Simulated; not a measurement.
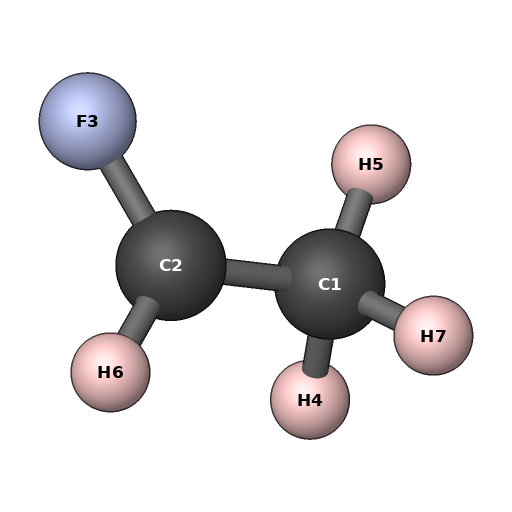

The questions are on Mulliken charges. The species has charge +1 and is a spin singlet. The geometry was computed by an optimisation with PBE0-D4/def2-TZVP. No frequency run is at hand to confirm it as a minimum. Properties computed with RKS PBE0-D4/def2-TZVP.

Give the Mulliken charges atom by atom.

| atom | value (e) |
| --- | --- |
| C1 | −0.34 |
| C2 | 0.33 |
| F3 | 0.05 |
| H4 | 0.25 |
| H5 | 0.23 |
| H6 | 0.24 |
| H7 | 0.25 |

Mulliken values depend strongly on the basis set and can even reverse the polarity of a bond.

Cost: the PBE0-D4/def2-TZVP run behind this (7 atoms in its input) took 12 s (wall time) on 2 threads of Intel Xeon Platinum 8488C. The host was shared, so the time is rough. The program was a development build.
